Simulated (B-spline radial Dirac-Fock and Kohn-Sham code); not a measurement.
Neutral Rg. Level of theory: Dirac partial waves in the static Dirac–Fock field with Furness–McCarthy exchange, no polarisation or absorption; calculated with a radial B-spline solver.

What should this plot look like? Differential cross section for elastic electron scattering against angle at 13.8 keV, computed at the marked angles.

At 13.8 keV the cross section is 348 bohr²/sr at 0°, 0.0079 at 90° and 0.019 at 180°, with a minimum near 110°; the integral is 3.32 bohr².

Here it is:

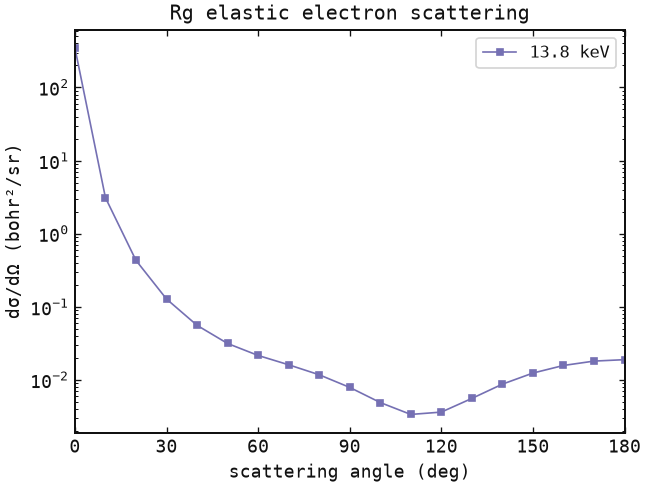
